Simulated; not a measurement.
# ZnCd3O: from a guess to a relaxed structure, part 2 of 3

The task: take a trial cell of ZnCd3O to zero force and stress.

DFT PBE, scalar-relativistic, plane waves, PAW.

### 4 Rough relaxation on the coarse mesh

File input.yaml:

```yaml
crystal:
  lattice:
    - [3.83241211, 0.0, 0.0]
    - [0.0, 4.68457759, 0.0]
    - [0.0, 0.0, 5.15562558]
  atoms:
    - { symbol: Zn, position: [0.0, 0.0, 0.0] }
    - { symbol: Cd, position: [0.5, 0.5, 0.28647647] }
    - { symbol: Cd, position: [0.5, 0.5, 0.71352353] }
    - { symbol: Cd, position: [0.0, 0.5, 0.0] }
    - { symbol: O, position: [0.0, 0.0, 0.5] }
basis:
  ecutwfc: 420
kpoints:
  mp_grid: { grid: [4, 4, 4] }
hamiltonian:
  xc: pbe
scf:
  occupations: { method: gaussian, width: 0.1 }
  lower_state_search: "off"
output:
  forces: true
  stress: true
  eigenvalues: true
relax:
  adjacent_minimum: "off"
  f_tol: 0.04
  max_steps: 70
  cell: { stress_tol: 0.4 }
```

Run with:

```sh
$ dft run input.yaml --threads 1 --pin off --max-ram 2560MiB --backend cpu --events-out ev --progress --plain --runs-dir out
```

The program printed:

```text
Warning: RAYON_NUM_THREADS=1 ignored (pool sized by the plan → 1); use --threads N
Engine: dft, x86_64-unknown-linux-gnu
Pseudopotentials: kind: paw
Pseudopotential: Zn, paw, valence charge 12, recommended cutoff 420 eV (normal), Zn.paw
Pseudopotential: Cd, paw, valence charge 20, recommended cutoff 420 eV (normal), Cd.paw
Pseudopotential: O, paw, valence charge 6, recommended cutoff 420 eV (normal), O.paw
Functional definition: PBE
  parameter kappa = 0.804
  parameter beta = 0.06672455060314922
  exchange = pbe_x(kappa = kappa, mu = beta*pi^2/3)
  correlation = pbe_c(beta = beta)
Crystal: 5 atoms, lattice volume = 92.560 Å³
Basis set: ecut = 420 eV, 1807 PW (Γ), exchange–correlation on 54×64×72 points (8 copies of the dense FFT grid, shifted against one another)
Bands: 47, of which v1, the nominal top of the filled ones, is band 39 counted from 1 (38 counted from 0)
Symmetry: 8 space group operations
Space group: Pmmm (ITA 47), of the structure as read, at distance tolerance 4.5e-5 Å
k-points: 27 of 64
Non-local potential: Zn, projectors of the file, l = 0: 2, l = 1: 2, l = 2: 3, l = 3: 1
Non-local potential: Cd, projectors of the file, l = 0: 3, l = 1: 2, l = 2: 2, l = 3: 1
Non-local potential: O, projectors of the file, l = 0: 2, l = 1: 2, l = 2: 1
PAW form: soft (Blöchl's): semilocal exchange-correlation on the pseudo side does not see the compensation charge
PAW one-centre angular grid: Zn, 590 points (default); XC on 64 Gauss nodes
PAW one-centre angular grid: Cd, 590 points (default); XC on 64 Gauss nodes
PAW one-centre angular grid: O, 110 points (default); XC on 64 Gauss nodes
Initial density: superposition of atomic densities (neutral atoms: chi_scale 0, normalization atom), corrected by the library's trained network
Initial wavefunctions: pseudopotential atomic-orbital guess
Functional: x = pbe(κ = 0.804, μ = 0.2195149727645171), c = pbe(β = 0.06672455060314922)
SCF iter   1: F=—  HF=-28641.409419 eV  |F-HF|=—  |Δ(HF+E_count)|=         —  Δρ=7.19e-3  dr2=3.20e-2  ethr=1.77e-3  ⟨swp⟩=6.6  Hψ=4872  notcnv=0  defer=13
preconditioner: auto → LDOS  [metal: Δε(μ)=0.042 eV  Ē_g=12.815 eV  σ=0.100 eV  W_gap=0.23  n_scr=28 (ndim 8)  ℏωp=28.4 eV  f_vac=0.060  D(μ)=3.44/eV (n_scr^D=28)  β→1.0]
SCF iter   2: F=—  HF=-28641.406422 eV  |F-HF|=—  |Δ(HF+E_count)|=   3.00e-3  Δρ=3.89e-3  dr2=1.12e-2  ethr=4.10e-5  ⟨swp⟩=2.0  Hψ=2223  notcnv=0  defer=23
SCF iter   3: F=—  HF=-28641.405010 eV  |F-HF|=—  |Δ(HF+E_count)|=   1.41e-3  Δρ=1.73e-3  dr2=3.65e-3  ethr=1.44e-5  ⟨swp⟩=2.0  Hψ=2073  notcnv=0  defer=23
SCF iter   4: F=—  HF=-28641.404529 eV  |F-HF|=—  |Δ(HF+E_count)|=   4.81e-4  Δρ=7.92e-4  dr2=6.37e-4  ethr=4.67e-6  ⟨swp⟩=2.0  Hψ=1758  notcnv=0  defer=23
SCF iter   5: F=—  HF=-28641.404451 eV  |F-HF|=—  |Δ(HF+E_count)|=   7.79e-5  Δρ=3.17e-4  dr2=8.48e-5  ethr=8.16e-7  ⟨swp⟩=2.0  Hψ=1410  notcnv=0  defer=23
SCF iter   6: F=—  HF=-28641.404357 eV  |F-HF|=—  |Δ(HF+E_count)|=   9.40e-5  Δρ=9.00e-5  dr2=1.20e-5  ethr=1.09e-7  ⟨swp⟩=2.0  Hψ=1478  notcnv=0  defer=23
SCF iter   7: F=—  HF=-28641.404356 eV  |F-HF|=—  |Δ(HF+E_count)|=   8.46e-7  Δρ=4.34e-5  dr2=2.68e-6  ethr=1.54e-8  ⟨swp⟩=2.0  Hψ=1472  notcnv=0  defer=23
SCF iter   8: F=—  HF=-28641.404356 eV  |F-HF|=—  |Δ(HF+E_count)|=   3.32e-7  Δρ=1.50e-5  dr2=2.29e-7  ethr=3.43e-9  ⟨swp⟩=2.1  Hψ=1794  notcnv=0  defer=23
SCF iter   9: F=-28641.404356 eV  HF=-28641.404356 eV  |F-HF|=2.59e-9  |Δ(HF+E_count)|=   1.86e-8  Δρ=4.60e-6  dr2=1.97e-8  ethr=1.28e-10  ⟨swp⟩=8.8  Hψ=5167  notcnv=0
SCF 1 converged in 9 iterations: F = -28641.404356 eV  dr2 = 1.97e-8
relax step   1: F+E_penalty+E_count = -28641.40435587 eV  Δ(F+E_penalty+E_count) = +0.000e0 eV  max|allowed force component| = 2.839e0 eV/Å  Δτ_max = 0.0000 Å  P = +30.240 GPa  Ω = 92.560 Å³  (9 SCF iters, dr2 threshold 1.00e-7 eV, accepted)
Crystal: 5 atoms, lattice volume = 102.447 Å³
Basis set: ecut = 420 eV, 1991 PW (Γ), exchange–correlation on 54×64×72 points (8 copies of the dense FFT grid, shifted against one another)
Initial density: handed on by an earlier stage of this run
Initial wavefunctions: those handed on with the density
iter 1 solved again at ethr=3.34e-4 eV; its pass at ethr=3.10e-3 eV (dr2=2.60e-1 eV) is discarded
SCF iter   1: F=—  HF=-28643.143520 eV  |F-HF|=—  |Δ(HF+E_count)|=         —  Δρ=1.26e-2  dr2=2.59e-1  ethr=3.34e-4  ⟨swp⟩=1.6  Hψ=6961  notcnv=0
preconditioner: auto → LDOS  [metal: Δε(μ)=0.041 eV  Ē_g=12.234 eV  σ=0.100 eV  W_gap=0.23  n_scr=28 (ndim 8)  ℏωp=27.0 eV  f_vac=0.082  D(μ)=3.40/eV (n_scr^D=28)  β→1.0]
SCF iter   2: F=—  HF=-28643.120705 eV  |F-HF|=—  |Δ(HF+E_count)|=   2.28e-2  Δρ=6.66e-3  dr2=2.87e-2  ethr=3.32e-4  ⟨swp⟩=2.0  Hψ=1467  notcnv=0
SCF iter   3: F=—  HF=-28643.121234 eV  |F-HF|=—  |Δ(HF+E_count)|=   5.29e-4  Δρ=3.40e-3  dr2=8.56e-3  ethr=3.68e-5  ⟨swp⟩=2.0  Hψ=2309  notcnv=0  defer=1
SCF iter   4: F=—  HF=-28643.119446 eV  |F-HF|=—  |Δ(HF+E_count)|=   1.79e-3  Δρ=1.11e-3  dr2=1.05e-3  ethr=1.10e-5  ⟨swp⟩=2.0  Hψ=2061  notcnv=0  defer=1
SCF iter   5: F=—  HF=-28643.119254 eV  |F-HF|=—  |Δ(HF+E_count)|=   1.92e-4  Δρ=2.53e-4  dr2=8.35e-5  ethr=1.34e-6  ⟨swp⟩=2.0  Hψ=1698  notcnv=0  defer=1
SCF iter   6: F=—  HF=-28643.119347 eV  |F-HF|=—  |Δ(HF+E_count)|=   9.32e-5  Δρ=1.16e-4  dr2=1.76e-5  ethr=1.07e-7  ⟨swp⟩=2.0  Hψ=2073  notcnv=0  defer=1
SCF iter   7: F=—  HF=-28643.119343 eV  |F-HF|=—  |Δ(HF+E_count)|=   3.61e-6  Δρ=3.35e-5  dr2=1.52e-6  ethr=2.26e-8  ⟨swp⟩=2.0  Hψ=1978  notcnv=0  defer=1
SCF iter   8: F=-28643.119344 eV  HF=-28643.119344 eV  |F-HF|=1.26e-7  |Δ(HF+E_count)|=   6.30e-7  Δρ=1.23e-5  dr2=1.79e-7  ethr=6.41e-10  ⟨swp⟩=8.7  Hψ=5928  notcnv=0
SCF 2 converged in 8 iterations: F = -28643.119344 eV  dr2 = 1.79e-7
relax step   2: F+E_penalty+E_count = -28643.11934397 eV  Δ(F+E_penalty+E_count) = -1.715e0 eV  max|allowed force component| = 2.682e-1 eV/Å  Δτ_max = 0.0414 Å  P = +15.613 GPa  Ω = 102.447 Å³  energy of the carried Pulay correction = -1.246e-2 eV  (8 SCF iters, dr2 threshold 5.00e-7 eV, accepted)
Crystal: 5 atoms, lattice volume = 110.661 Å³
Basis set: ecut = 420 eV, 2141 PW (Γ), exchange–correlation on 54×64×72 points (8 copies of the dense FFT grid, shifted against one another)
iter 1 solved again at ethr=3.62e-4 eV; its pass at ethr=3.10e-3 eV (dr2=2.82e-1 eV) is discarded
SCF iter   1: F=—  HF=-28643.890459 eV  |F-HF|=—  |Δ(HF+E_count)|=         —  Δρ=1.23e-2  dr2=2.82e-1  ethr=3.62e-4  ⟨swp⟩=1.6  Hψ=6618  notcnv=0
preconditioner: auto → LDOS  [metal: Δε(μ)=0.033 eV  Ē_g=11.836 eV  σ=0.100 eV  W_gap=0.18  n_scr=28 (ndim 8)  ℏωp=25.9 eV  f_vac=0.102  D(μ)=3.56/eV (n_scr^D=28)  β→1.0]
SCF iter   2: F=—  HF=-28643.865839 eV  |F-HF|=—  |Δ(HF+E_count)|=   2.46e-2  Δρ=5.47e-3  dr2=3.07e-2  ethr=3.62e-4  ⟨swp⟩=2.0  Hψ=1435  notcnv=0
SCF iter   3: F=—  HF=-28643.868413 eV  |F-HF|=—  |Δ(HF+E_count)|=   2.57e-3  Δρ=3.73e-3  dr2=1.46e-2  ethr=3.94e-5  ⟨swp⟩=2.0  Hψ=2485  notcnv=0  defer=3
SCF iter   4: F=—  HF=-28643.865663 eV  |F-HF|=—  |Δ(HF+E_count)|=   2.75e-3  Δρ=1.10e-3  dr2=1.24e-3  ethr=1.87e-5  ⟨swp⟩=2.0  Hψ=2073  notcnv=0  defer=3
SCF iter   5: F=—  HF=-28643.865656 eV  |F-HF|=—  |Δ(HF+E_count)|=   7.56e-6  Δρ=3.06e-4  dr2=6.90e-5  ethr=1.59e-6  ⟨swp⟩=2.0  Hψ=1720  notcnv=0  defer=3
SCF iter   6: F=—  HF=-28643.865865 eV  |F-HF|=—  |Δ(HF+E_count)|=   2.09e-4  Δρ=1.19e-4  dr2=1.78e-5  ethr=8.85e-8  ⟨swp⟩=2.0  Hψ=2191  notcnv=0  defer=3
SCF iter   7: F=—  HF=-28643.865867 eV  |F-HF|=—  |Δ(HF+E_count)|=   1.71e-6  Δρ=2.99e-5  dr2=1.89e-6  ethr=2.28e-8  ⟨swp⟩=2.0  Hψ=1714  notcnv=0  defer=3
SCF iter   8: F=-28643.865867 eV  HF=-28643.865867 eV  |F-HF|=7.37e-8  |Δ(HF+E_count)|=   2.76e-7  Δρ=1.11e-5  dr2=1.20e-7  ethr=6.41e-10  ⟨swp⟩=9.0  Hψ=5951  notcnv=0
SCF 3 converged in 8 iterations: F = -28643.865867 eV  dr2 = 1.20e-7
relax step   3: F+E_penalty+E_count = -28643.86586706 eV  Δ(F+E_penalty+E_count) = -7.465e-1 eV  max|allowed force component| = 3.145e-1 eV/Å  Δτ_max = 0.0120 Å  P = +8.385 GPa  Ω = 110.661 Å³  energy of the carried Pulay correction = -2.190e-2 eV  (8 SCF iters, dr2 threshold 5.00e-7 eV, accepted)
[... from here on, the SCF cycles and remarks between the steps are left out ...]
relax step   4: F+E_penalty+E_count = -28644.24600891 eV  Δ(F+E_penalty+E_count) = -3.801e-1 eV  max|allowed force component| = 9.962e-2 eV/Å  Δτ_max = 0.0250 Å  P = +3.656 GPa  Ω = 117.557 Å³  energy of the carried Pulay correction = -2.926e-2 eV  (8 SCF iters, dr2 threshold 5.00e-7 eV, accepted)
relax step   5: F+E_penalty+E_count = -28644.41484418 eV  Δ(F+E_penalty+E_count) = -1.688e-1 eV  max|allowed force component| = 4.278e-2 eV/Å  Δτ_max = 0.0306 Å  P = +0.348 GPa  Ω = 122.643 Å³  energy of the carried Pulay correction = -3.440e-2 eV  (7 SCF iters, dr2 threshold 5.00e-7 eV, accepted)
relax step   6: F+E_penalty+E_count = -28644.44640104 eV  Δ(F+E_penalty+E_count) = -3.156e-2 eV  max|allowed force component| = 1.007e-1 eV/Å  Δτ_max = 0.0210 Å  P = -1.128 GPa  Ω = 124.402 Å³  energy of the carried Pulay correction = -3.612e-2 eV  (7 SCF iters, dr2 threshold 5.00e-7 eV, accepted)
relax step   7: F+E_penalty+E_count = -28644.45609627 eV  Δ(F+E_penalty+E_count) = -9.695e-3 eV  max|allowed force component| = 1.717e-2 eV/Å  Δτ_max = 0.0012 Å  P = -0.648 GPa  Ω = 123.655 Å³  energy of the carried Pulay correction = -3.539e-2 eV  (6 SCF iters, dr2 threshold 5.00e-7 eV, accepted)
relax step   8: F+E_penalty+E_count = -28644.46121841 eV  Δ(F+E_penalty+E_count) = -5.122e-3 eV  max|allowed force component| = 5.076e-3 eV/Å  Δτ_max = 0.0030 Å  P = +0.012 GPa  Ω = 122.488 Å³  energy of the carried Pulay correction = -3.424e-2 eV  (6 SCF iters, dr2 threshold 5.00e-7 eV, accepted)
relax step   9: F+E_penalty+E_count = -28644.75657381 eV  Δ(F+E_penalty+E_count) = -2.954e-1 eV  max|allowed force component| = 1.032e-2 eV/Å  Δτ_max = 0.0000 Å  P = +3.159 GPa  Ω = 122.488 Å³  stress off target by 6.88e0 GPa  SCF on the basis re-selected at this cell (its energy is not comparable with the rows above)  (9 SCF iters)
relax step  10: F+E_penalty+E_count = -28644.92466071 eV  Δ(F+E_penalty+E_count) = -1.681e-1 eV  max|allowed force component| = 1.290e-2 eV/Å  Δτ_max = 0.0168 Å  P = +1.870 GPa  Ω = 127.193 Å³  energy of the carried Pulay correction = -5.201e-3 eV  (8 SCF iters, dr2 threshold 5.00e-7 eV, accepted)
relax step  11: F+E_penalty+E_count = -28645.00676815 eV  Δ(F+E_penalty+E_count) = -8.211e-2 eV  max|allowed force component| = 1.342e-1 eV/Å  Δτ_max = 0.0142 Å  P = +0.786 GPa  Ω = 132.401 Å³  energy of the carried Pulay correction = -1.247e-2 eV  (8 SCF iters, dr2 threshold 5.00e-7 eV, accepted)
relax step  12: F+E_penalty+E_count = -28645.01868663 eV  Δ(F+E_penalty+E_count) = -1.192e-2 eV  max|allowed force component| = 2.142e-2 eV/Å  Δτ_max = 0.0001 Å  P = +0.014 GPa  Ω = 136.289 Å³  energy of the carried Pulay correction = -1.911e-2 eV  (7 SCF iters, dr2 threshold 5.00e-7 eV, accepted)
relax step  13: F+E_penalty+E_count = -28645.05036049 eV  Δ(F+E_penalty+E_count) = -3.167e-2 eV  max|allowed force component| = 2.188e-2 eV/Å  Δτ_max = 0.0000 Å  P = +0.151 GPa  Ω = 136.289 Å³  stress off target by 5.74e-1 GPa  SCF on the basis re-selected at this cell (its energy is not comparable with the rows above)  (9 SCF iters)
relax step  14: F+E_penalty+E_count = -28645.05238068 eV  Δ(F+E_penalty+E_count) = -2.020e-3 eV  max|allowed force component| = 1.374e-2 eV/Å  Δτ_max = 0.0032 Å  P = +0.083 GPa  Ω = 137.265 Å³  energy of the carried Pulay correction = -8.711e-4 eV  (7 SCF iters, dr2 threshold 5.00e-7 eV, accepted)
iter 1 solved again at ethr=1.85e-6 eV; its pass at ethr=3.10e-3 eV (dr2=1.45e-3 eV) is discarded
SCF iter   1: F=—  HF=-28645.052689 eV  |F-HF|=—  |Δ(HF+E_count)|=         —  Δρ=1.01e-4  dr2=9.33e-7  ethr=1.85e-6  ⟨swp⟩=2.7  Hψ=7277  notcnv=0
eigensolver tolerance schedule: the retry pair's looser diagonalisation over-reported the residual by 1547.99 of it (diagonalisation noise at 12.53 of the residual, at the tolerance the schedule requests for it); recorded, not acted on — ethr = c·dr2/N_el stays at c = 1.0e-1
preconditioner: auto → LDOS  [metal: Δε(μ)=0.023 eV  Ē_g=11.011 eV  σ=0.100 eV  W_gap=0.13  n_scr=32 (ndim 8)  ℏωp=23.3 eV  f_vac=0.189  D(μ)=3.29/eV (n_scr^D=18)  β→1.0]
SCF iter   2: F=—  HF=-28645.053219 eV  |F-HF|=—  |Δ(HF+E_count)|=   5.30e-4  Δρ=2.39e-5  dr2=6.76e-7  ethr=1.20e-9  ⟨swp⟩=2.6  Hψ=2328  notcnv=0
SCF iter   3: F=—  HF=-28645.053219 eV  |F-HF|=—  |Δ(HF+E_count)|=   7.09e-7  Δρ=9.50e-6  dr2=6.77e-8  ethr=8.67e-10  ⟨swp⟩=2.0  Hψ=1994  notcnv=0
SCF iter   4: F=—  HF=-28645.053219 eV  |F-HF|=—  |Δ(HF+E_count)|=   5.30e-7  Δρ=4.89e-6  dr2=1.56e-8  ethr=8.68e-11  ⟨swp⟩=2.1  Hψ=1819  notcnv=0
SCF iter   5: F=—  HF=-28645.053219 eV  |F-HF|=—  |Δ(HF+E_count)|=   1.18e-7  Δρ=2.12e-6  dr2=6.30e-9  ethr=2.01e-11  ⟨swp⟩=2.0  Hψ=1499  notcnv=0
SCF iter   6: F=-28645.053219 eV  HF=-28645.053219 eV  |F-HF|=5.53e-10  |Δ(HF+E_count)|=   1.69e-8  Δρ=8.68e-7  dr2=1.23e-9  ethr=4.10e-12  ⟨swp⟩=4.3  Hψ=3875  notcnv=0
SCF 15 converged in 6 iterations: F = -28645.053219 eV  dr2 = 1.23e-9
relax step  15: F+E_penalty+E_count = -28645.05321942 eV  Δ(F+E_penalty+E_count) = -8.387e-4 eV  max|allowed force component| = 1.367e-2 eV/Å  Δτ_max = 0.0000 Å  P = +0.084 GPa  Ω = 137.265 Å³  stress off target by 1.90e-1 GPa  SCF on the basis re-selected at this cell (its energy is not comparable with the rows above)  (6 SCF iters)
basis re-selected at this cell: Δ(F+E_penalty+E_count) = -8.387e-4 eV, ΔP = +0.001 GPa vs the last step (what re-selecting the basis moved, of the pressure what is left beyond the Pulay correction that the steps carried, after the strain that the cell walked since its last selection, with what the two solves' SCF thresholds leave and, on support functions, any second-order correction that the steps lacked; it is no measure of the basis error at this ecutwfc). This SCF's stress stands 1.90e-1 GPa from its target on what of the cell is left free (relax.cell.stress_tol is 4.00e-1 GPa) and its largest allowed force component is 1.37e-2 eV/Å (relax.f_tol is 4.00e-2 eV/Å): within both
SCF converged after 6 iterations
Free energy (F): -28645.053219 eV
Harris-Foulkes:  -28645.053219 eV  (|F-HF|=5.53e-10)
Internal energy: -28645.036773 eV  (E = F + TS)
E sigma→0 (E₀):  -28645.044996 eV
Entropy (-TS):   -0.016447 eV (-3.289 meV/atom)
Fermi energy:    6.404679 eV
--- Per-component energies (eV) ---
  E_band       = -1656.918394
  E_kinetic    = 1812.608291
  E_local      = -15030.450514  (includes V_loc(G=0)·N_el)
  E_nonlocal   = 757.215738
  E_hartree    = 6827.921656
  E_xc         = -737.787113
  E_vxc        = -806.023257  (∫ρ·V_xc dr)
  E_paw        = -14230.385338  (= ΣΔE_a)
  E_vpaw       = -2046.114256  (= ΣTr[D̂ρ^β])
  E_aug_tail   = 0.001948  (compensation charges beyond the density's cutoff)
  E_ewald      = -8044.161440
  E_smearing   = -0.016447  (= −TS)
  E_closure    = -0.000000  (closes the sum)
  Σ components = -28645.053219   (vs F -28645.053219, Δ=0.00e0)
--- Forces (eV/Å), atoms counted from 1 ---
  atom   1  Zn     0.00000000     0.00000000     0.00000000
  atom   2  Cd     0.00000000    -0.00000000     0.01367285
  atom   3  Cd    -0.00000000     0.00000000    -0.01367285
  atom   4  Cd    -0.00000000     0.00000000     0.00000000
  atom   5  O     -0.00000000     0.00000000     0.00000000
  max |Σ_I F_I| component: 1.73e-18 eV/Å
--- Stress (GPa, compression-positive) ---
        0.189909       0.000000       0.000000
        0.000000      -0.065552      -0.000000
        0.000000      -0.000000       0.127017
  P = ⅓ Tr σ = 0.0838 GPa (0.838 kbar)
--- Band table (eV; the first three rows and the last of 27) ---
  k-point 0: bands = ["-96.5555", "-96.4933", "-96.4710", "-57.7132", "-57.6258", "-57.6163", "-57.5764", "-57.5222", "-57.5141", "-57.5073", "-57.4923", "-57.4706", "-8.8392", "-4.1308", "-3.2004", "-3.1006", "-3.0862", "-2.7887", "-2.5825", "-2.5572", "-2.4072", "-2.2243", "-2.1799", "-2.1140", "-2.0743", "-1.6113", "-1.5473", "-1.2899", "-0.3270", "-0.1458", "-0.0719", "-0.0299", "0.0026", "0.6240", "4.6096", "5.0509", "5.1638", "5.2761", "6.8440", "7.3165", "7.6767", "8.1066", "8.9912", "10.6039", "11.9609", "13.2418", "13.5665"]
  k-point 1: bands = ["-96.5555", "-96.4903", "-96.4741", "-57.6795", "-57.6254", "-57.6163", "-57.5764", "-57.5214", "-57.5110", "-57.5086", "-57.5051", "-57.4954", "-8.8258", "-3.7312", "-3.0856", "-3.0176", "-2.9002", "-2.7670", "-2.5767", "-2.5563", "-2.4116", "-2.2732", "-2.1931", "-2.1598", "-2.0181", "-1.8626", "-1.8191", "-1.6734", "-0.2610", "-0.1458", "-0.0775", "-0.0351", "-0.0013", "0.6026", "3.6445", "5.2946", "5.4231", "5.5565", "6.6231", "6.9123", "7.1583", "9.2025", "10.4503", "10.6503", "11.2420", "12.6677", "12.8727"]
  k-point 2: bands = ["-96.5555", "-96.4847", "-96.4797", "-57.6250", "-57.6163", "-57.6147", "-57.5758", "-57.5713", "-57.5203", "-57.5101", "-57.5053", "-57.5011", "-8.8124", "-3.0922", "-2.7882", "-2.7440", "-2.7428", "-2.7076", "-2.5132", "-2.4652", "-2.4651", "-2.4060", "-2.3706", "-2.3096", "-2.2561", "-2.2440", "-2.0940", "-1.9927", "-0.2074", "-0.1457", "-0.0892", "-0.0402", "-0.0052", "0.6380", "3.0229", "4.6631", "5.7932", "5.8801", "6.8516", "6.9639", "7.5046", "9.6068", "10.1589", "10.5853", "10.8910", "12.2122", "12.3789"]
  k-point 26: bands = ["-96.5555", "-96.4846", "-96.4797", "-57.6228", "-57.6163", "-57.6142", "-57.5796", "-57.5672", "-57.5170", "-57.5164", "-57.5053", "-57.5012", "-8.8084", "-3.1835", "-3.0600", "-2.6690", "-2.6285", "-2.5908", "-2.5183", "-2.4993", "-2.4966", "-2.4612", "-2.2935", "-2.2675", "-2.1736", "-2.0941", "-1.8313", "-1.8287", "-0.3515", "-0.2936", "-0.1172", "-0.0767", "-0.0470", "2.5652", "2.7679", "3.0302", "3.8397", "5.2227", "5.6804", "7.1938", "7.2976", "8.1319", "9.7181", "11.4912", "14.4309", "14.6735", "15.2291"]
--- Relaxed structure (12 steps of the walk, 12 accepted, 3 SCFs on fresh bases) ---
  F+E_penalty+E_count = -28645.05321942 eV   max|allowed force component| = 1.367e-2 eV/Å   (the final SCF, on the basis selected at the relaxed cell)
  cell:  # Å, volume = 137.2649 Å³
    - [5.227774064854411, -2.113040338009709e-32, -3.7528901756157e-33]
    - [-2.5828906521763155e-32, 5.164277084322877, 2.3032214245101316e-17]
    - [-5.048647179109084e-33, 2.5348170810441146e-17, 5.084322947747794]
  atoms:
    - { symbol: Zn, position: [3.2390097902814936e-35, -9.495940020717642e-35, -7.418412301374843e-68] }
    - { symbol: Cd, position: [0.5000000000000001, 0.5000000000000001, 0.25429709185466265] }
    - { symbol: Cd, position: [0.5000000000000001, 0.5000000000000001, 0.7457029081453375] }
    - { symbol: Cd, position: [3.0819668913587184e-35, 0.5000000000000001, 0.0] }
    - { symbol: O, position: [2.748250731147938e-35, 0.0, 0.5] }
```

It took 3.1 min on 1 thread of Intel Xeon at 2.70GHz, shared host; peak memory 0.5 GiB.

Relaxation path:

| step | E - E(step 1) (eV/cell) | largest force component (eV/Å) | pressure (GPa) | volume (Å³) |
| --- | --- | --- | --- | --- |
| 1 | 0.0000 | 2.8392 | 30.24 | 92.56 |
| 2 | -1.7150 | 0.2682 | 15.61 | 102.45 |
| 3 | -2.4615 | 0.3145 | 8.38 | 110.66 |
| 4 | -2.8417 | 0.0996 | 3.66 | 117.56 |
| 5 | -3.0105 | 0.0428 | 0.35 | 122.64 |
| 6 | -3.0420 | 0.1007 | -1.13 | 124.40 |
| 7 | -3.0517 | 0.0172 | -0.65 | 123.66 |
| 8 | -3.0569 | 0.0051 | 0.01 | 122.49 |
| 9 | -3.3522 | 0.0103 | 3.16 | 122.49 |
| 10 | -3.5203 | 0.0129 | 1.87 | 127.19 |
| 11 | -3.6024 | 0.1342 | 0.79 | 132.40 |
| 12 | -3.6143 | 0.0214 | 0.01 | 136.29 |
| 13 | -3.6460 | 0.0219 | 0.15 | 136.29 |
| 14 | -3.6480 | 0.0137 | 0.08 | 137.26 |
| 15 | -3.6489 | 0.0137 | 0.08 | 137.26 |

Step 1 is the start. Steps 9, 13, 15 each repeat the geometry before them on a plane-wave basis chosen anew, so the energy can jump there without any move.

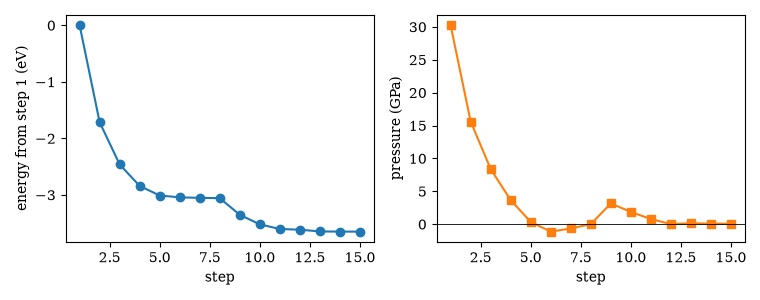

Energy and pressure along the relaxation.

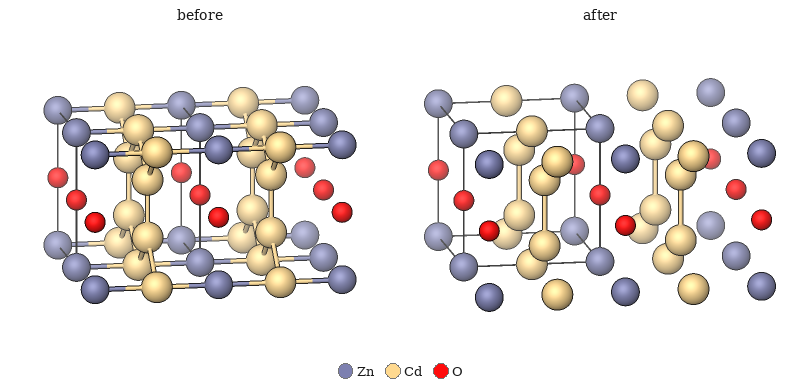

The structure before (left) and after (right) the relaxation, drawn at the same scale.

|  | before | after | change |
| --- | --- | --- | --- |
| a (Å) | 3.832 | 5.228 | +36.4 % |
| b (Å) | 4.685 | 5.164 | +10.2 % |
| c (Å) | 5.156 | 5.084 | -1.4 % |
| volume (Å³/atom) | 18.51 | 27.45 | +48.3 % |
| shortest distance (Å) | 2.202 | 2.498 | +13.5 % |
| space group (0.01 Å) | Pmmm | Pmmm | same |

The run keeps the 8 symmetry operations of the start, so it could not have lowered the symmetry.

[end of part 2 of 3]
